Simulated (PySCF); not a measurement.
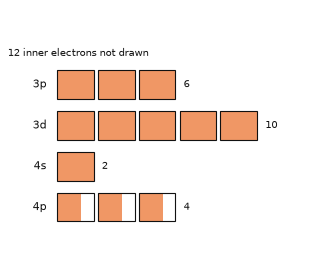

Figure 1. The outer shells of the nominal configuration: a box for each of the 2l + 1 orbitals, shaded by the share of the shell that is filled, with the electron count at the right.

## Atomic calculation, with input and output: Se

Se, configuration 1s2 2s2 2p6 3s2 3p6 3d10 4s2 4p4, multiplicity 3. Computed at this level: unrestricted M06-L, 6-31G*, non-relativistic, point nucleus (PySCF).

**Input file**
```python
from pyscf import gto, scf, dft, mp, cc
import basis_set_exchange as bse
mol = gto.M(atom="Se 0 0 0", charge=0, spin=2, symmetry="D2h",
            basis=gto.basis.parse(bse.get_basis("6-31G*", elements=["Se"], fmt="nwchem", header=False)))
mf = dft.UKS(mol, xc="M06L")
mf.irrep_nelec = {'Ag': (6, 6), 'B1g': (1, 1), 'B2g': (1, 1), 'B3g': (1, 1), 'B1u': (3, 2), 'B2u': (3, 3), 'B3u': (3, 2)}
mf.kernel()
```

The script is an equivalent of what the driver set up; the driver computed the properties (radii, ⟨L²⟩, response) afterwards. It also set what the script leaves out: max_cycle = 50, level_shift = 2.0, guess = sap. It held the occupations shell by shell, which the script's counts by irreducible representation don't always enforce.

Hardware: 1 thread of Arm Neoverse N1, 77 GiB of memory available, shared host.

The run was one of a batch that the task file lists, launched with:
```bash
OMP_NUM_THREADS=1 python <driver script> TASK.json OUT
```

**The program's output (extracts)**
```
damping factor = 0
level_shift factor = 2.0
DIIS = <class 'pyscf.scf.diis.CDIIS'>
diis_start_cycle = 1
diis_space = 10
diis_damp = 0
SCF conv_tol = 1e-09
SCF conv_tol_grad = None
number electrons alpha = 18  beta = 16
irrep_nelec {'Ag': (6, 6), 'B1g': (1, 1), 'B2g': (1, 1), 'B3g': (1, 1), 'B1u': (3, 2), 'B2u': (3, 3), 'B3u': (3, 2)}
XC functionals = M06L
    Y. Zhao and D. G. Truhlar.,  J. Chem. Phys. 125, 194101 (2006)
    Y. Zhao and D. G. Truhlar.,  J. Chem. Phys. 125, 194101 (2006)
    Y. Zhao and D. G. Truhlar.,  Theor. Chem. Acc. 120, 215 (2008)
alpha HOMO (B2u) = 0.937440571939812  LUMO (Ag) = 2.15808656999796

WARN: HOMO 0.937440571939812 >= LUMO -0.110815235219316

cycle= 1 E= -2401.09457694072  delta_E= -0.107  |g|= 0.222  |ddm|= 1.49
alpha HOMO (B2u) = -0.246429201580417  LUMO (Ag) = 2.16970653718489
  HOMO = -0.214059274892  LUMO = 1.79690357905  gap/eV = 54.72109
cycle= 2 E= -2401.10108877739  delta_E= -0.00651  |g|= 0.0663  |ddm|= 0.0631
alpha HOMO (B2u) = -0.246633035381451  LUMO (Ag) = 2.1693998206195
  HOMO = -0.215173911981  LUMO = 1.79709208304  gap/eV = 54.75655
cycle= 3 E= -2401.10254971563  delta_E= -0.00146  |g|= 0.0333  |ddm|= 0.037
alpha HOMO (B2u) = -0.240566810134845  LUMO (Ag) = 2.17578692413598
  HOMO = -0.210283213544  LUMO = 1.80433531  gap/eV = 54.82056
cycle= 4 E= -2401.1032646621  delta_E= -0.000715  |g|= 0.0254  |ddm|= 0.0298
alpha HOMO (B2u) = -0.238348327805983  LUMO (Ag) = 2.17895310333383
  HOMO = -0.208659666118  LUMO = 1.80728168835  gap/eV = 54.85656
cycle= 5 E= -2401.10372867078  delta_E= -0.000464  |g|= 0.0192  |ddm|= 0.0261
alpha HOMO (B2u) = -0.23794753226346  LUMO (Ag) = 2.18009527206315
  HOMO = -0.207847923493  LUMO = 1.8082351796  gap/eV = 54.86042
cycle= 6 E= -2401.10401142064  delta_E= -0.000283  |g|= 0.0147  |ddm|= 0.0213
alpha HOMO (B2u) = -0.237859428058553  LUMO (Ag) = 2.18086874802558
  HOMO = -0.207302880205  LUMO = 1.80884126614  gap/eV = 54.86208
cycle= 7 E= -2401.1041844936  delta_E= -0.000173  |g|= 0.0114  |ddm|= 0.0171
alpha HOMO (B2u) = -0.237869917441162  LUMO (Ag) = 2.18095205375053
  HOMO = -0.207233879946  LUMO = 1.80890015496  gap/eV = 54.86180
cycle= 8 E= -2401.10428884325  delta_E= -0.000104  |g|= 0.00885  |ddm|= 0.0134
alpha HOMO (B2u) = -0.23785881985775  LUMO (Ag) = 2.18107419624288
  HOMO = -0.207128079448  LUMO = 1.80899613457  gap/eV = 54.86153
cycle= 9 E= -2401.1043523052  delta_E= -6.35e-05  |g|= 0.00693  |ddm|= 0.0105
alpha HOMO (B2u) = -0.237885170838545  LUMO (Ag) = 2.18106525173869
  HOMO = -0.207143207493  LUMO = 1.80898908617  gap/eV = 54.86175
cycle= 10 E= -2401.10439111997  delta_E= -3.88e-05  |g|= 0.00542  |ddm|= 0.00823
alpha HOMO (B2u) = -0.237896344539561  LUMO (Ag) = 2.181077770732
  HOMO = -0.207124487714  LUMO = 1.80899632561  gap/eV = 54.86144
cycle= 11 E= -2401.1044149341  delta_E= -2.38e-05  |g|= 0.00425  |ddm|= 0.00646
alpha HOMO (B2u) = -0.237912452870594  LUMO (Ag) = 2.18106780329214
  HOMO = -0.207140913355  LUMO = 1.80898599938  gap/eV = 54.86161
cycle= 12 E= -2401.10442956201  delta_E= -1.46e-05  |g|= 0.00333  |ddm|= 0.00505
alpha HOMO (B2u) = -0.237924632857161  LUMO (Ag) = 2.18105466241264
  HOMO = -0.207153898172  LUMO = 1.80897196742  gap/eV = 54.86158
cycle= 13 E= -2401.10443856119  delta_E= -9e-06  |g|= 0.00261  |ddm|= 0.00396
alpha HOMO (B2u) = -0.237936745036309  LUMO (Ag) = 2.18104527991977
  HOMO = -0.207166345262  LUMO = 1.80896253732  gap/eV = 54.86166
cycle= 14 E= -2401.10444410568  delta_E= -5.54e-06  |g|= 0.00205  |ddm|= 0.00311
alpha HOMO (B2u) = -0.237930441602871  LUMO (Ag) = 2.18104970442725
  HOMO = -0.207161851623  LUMO = 1.80896704996  gap/eV = 54.86166
cycle= 15 E= -2401.10444751937  delta_E= -3.41e-06  |g|= 0.00161  |ddm|= 0.00243
alpha HOMO (B2u) = -0.237943458742865  LUMO (Ag) = 2.18103929449355
  HOMO = -0.207175082134  LUMO = 1.80895469068  gap/eV = 54.86169
cycle= 16 E= -2401.10444963131  delta_E= -2.11e-06  |g|= 0.00126  |ddm|= 0.00191
alpha HOMO (B2u) = -0.237943674791952  LUMO (Ag) = 2.18103862005829
  HOMO = -0.207175741813  LUMO = 1.8089542304  gap/eV = 54.86169
cycle= 17 E= -2401.10445093411  delta_E= -1.3e-06  |g|= 0.000993  |ddm|= 0.0015
alpha HOMO (B2u) = -0.237945910683815  LUMO (Ag) = 2.18103733086113
  HOMO = -0.207177386127  LUMO = 1.80895278672  gap/eV = 54.86170
cycle= 18 E= -2401.10445174007  delta_E= -8.06e-07  |g|= 0.00078  |ddm|= 0.00118
alpha HOMO (B2u) = -0.237947508652018  LUMO (Ag) = 2.18103670263602
  HOMO = -0.207178055818  LUMO = 1.80895223522  gap/eV = 54.86170
cycle= 19 E= -2401.10445223908  delta_E= -4.99e-07  |g|= 0.000613  |ddm|= 0.000927
alpha HOMO (B2u) = -0.237949452078567  LUMO (Ag) = 2.1810353627795
  HOMO = -0.207179395329  LUMO = 1.8089510435  gap/eV = 54.86170
cycle= 20 E= -2401.10445254805  delta_E= -3.09e-07  |g|= 0.000482  |ddm|= 0.000729
alpha HOMO (B2u) = -0.237949324692174  LUMO (Ag) = 2.18103538375316
  HOMO = -0.207179405562  LUMO = 1.80895114132  gap/eV = 54.86171
cycle= 21 E= -2401.1044527393  delta_E= -1.91e-07  |g|= 0.000379  |ddm|= 0.000573
alpha HOMO (B2u) = -0.237949693114863  LUMO (Ag) = 2.18103491180872
  HOMO = -0.207180166917  LUMO = 1.80895058456  gap/eV = 54.86171
cycle= 22 E= -2401.10445285781  delta_E= -1.19e-07  |g|= 0.000298  |ddm|= 0.000451
alpha HOMO (B2u) = -0.237950022044069  LUMO (Ag) = 2.1810344118713
  HOMO = -0.207180837716  LUMO = 1.80895007013  gap/eV = 54.86172
cycle= 23 E= -2401.10445293127  delta_E= -7.35e-08  |g|= 0.000234  |ddm|= 0.000355
alpha HOMO (B2u) = -0.237950116898383  LUMO (Ag) = 2.18103430607034
  HOMO = -0.207181013517  LUMO = 1.80894994052  gap/eV = 54.86172
cycle= 24 E= -2401.10445297685  delta_E= -4.56e-08  |g|= 0.000184  |ddm|= 0.000279
alpha HOMO (B2u) = -0.237950261915035  LUMO (Ag) = 2.18103417911331
  HOMO = -0.207181159507  LUMO = 1.80894981245  gap/eV = 54.86172
cycle= 25 E= -2401.10445300516  delta_E= -2.83e-08  |g|= 0.000145  |ddm|= 0.00022
alpha HOMO (B2u) = -0.237950643715361  LUMO (Ag) = 2.18103397388351
  HOMO = -0.207181357631  LUMO = 1.80894962004  gap/eV = 54.86172
cycle= 26 E= -2401.10445302276  delta_E= -1.76e-08  |g|= 0.000114  |ddm|= 0.000173
alpha HOMO (B2u) = -0.23795065194242  LUMO (Ag) = 2.18103399387596
  HOMO = -0.207181317774  LUMO = 1.80894963203  gap/eV = 54.86172
cycle= 27 E= -2401.10445303371  delta_E= -1.09e-08  |g|= 9.02e-05  |ddm|= 0.000137
alpha HOMO (B2u) = -0.237950682085494  LUMO (Ag) = 2.18103401846417
  HOMO = -0.207181249224  LUMO = 1.80894965416  gap/eV = 54.86172
cycle= 28 E= -2401.10445304052  delta_E= -6.81e-09  |g|= 7.11e-05  |ddm|= 0.000108
alpha HOMO (B2u) = -0.237950776311021  LUMO (Ag) = 2.18103396874701
  HOMO = -0.207181275101  LUMO = 1.80894962471  gap/eV = 54.86172
cycle= 29 E= -2401.10445304477  delta_E= -4.24e-09  |g|= 5.61e-05  |ddm|= 8.49e-05
alpha HOMO (B2u) = -0.237950788713757  LUMO (Ag) = 2.18103395828229
  HOMO = -0.207181288684  LUMO = 1.80894961554  gap/eV = 54.86172
cycle= 30 E= -2401.10445304741  delta_E= -2.64e-09  |g|= 4.42e-05  |ddm|= 6.7e-05
alpha HOMO (B2u) = -0.237950807517273  LUMO (Ag) = 2.18103393341883
  HOMO = -0.207181325434  LUMO = 1.80894959356  gap/eV = 54.86172
cycle= 31 E= -2401.10445304906  delta_E= -1.65e-09  |g|= 3.49e-05  |ddm|= 5.29e-05
alpha HOMO (B2u) = -0.237950824648053  LUMO (Ag) = 2.18103389825836
  HOMO = -0.207181385357  LUMO = 1.8089495581  gap/eV = 54.86172
cycle= 32 E= -2401.10445305009  delta_E= -1.03e-09  |g|= 2.76e-05  |ddm|= 4.17e-05
alpha HOMO (B2u) = -0.237950803992529  LUMO (Ag) = 2.18103390924146
  HOMO = -0.207181381264  LUMO = 1.80894956498  gap/eV = 54.86172
cycle= 33 E= -2401.10445305073  delta_E= -6.44e-10  |g|= 2.18e-05  |ddm|= 3.29e-05
converged SCF energy = -2401.10445305073  <S^2> = 2.0037079  2S+1 = 3.0024709
```

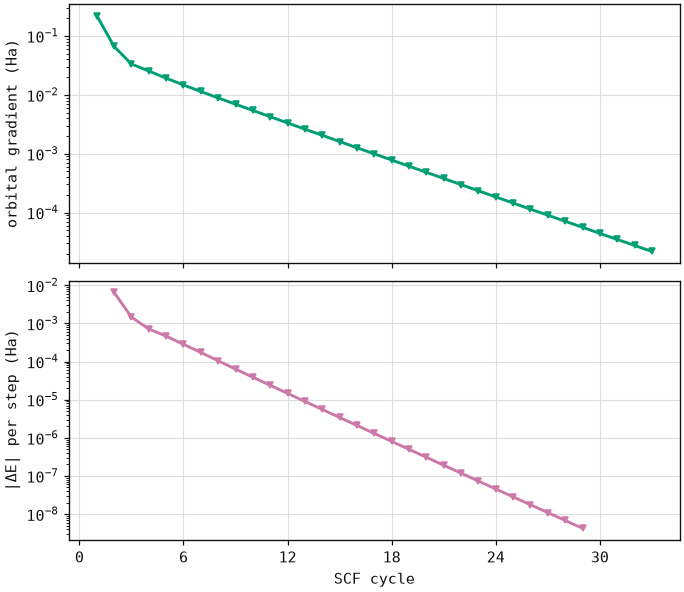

Figure 2. Convergence: orbital gradient and change of the energy from step to step (the smallest changes aren't drawn) against the SCF cycle. The residual falls at every step. It goes from 0.22 to 2.2×10⁻⁵ in 33 steps.

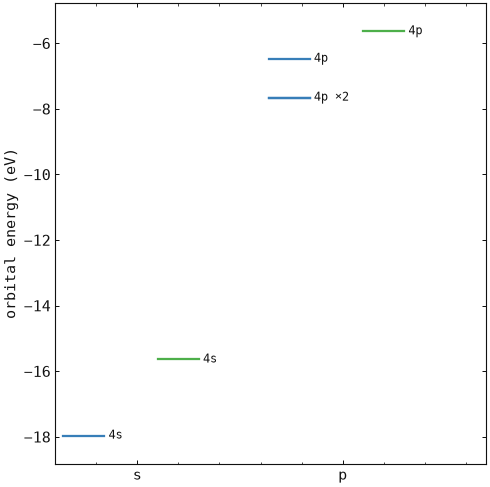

Figure 3. Orbital energies of the mean field, from the top down to −18.0 eV, by angular momentum, α spin at the left of each column and β at the right; ×n counts the orbitals under one label. The highest filled orbital is 4p β at −5.64 eV, the lowest empty one p β at 49.2 eV.

**Summary**

```tsv
quantity	value
outcome	converged
total energy	−2401.1045 hartree
kinetic energy	2398.4895 hartree
⟨S²⟩	2.004
⟨L²⟩	2.01
SCF iterations	33
wall time	4.7 s
```

**Remarks**

Limits: level shift left on, which raises the virtual orbital energies.
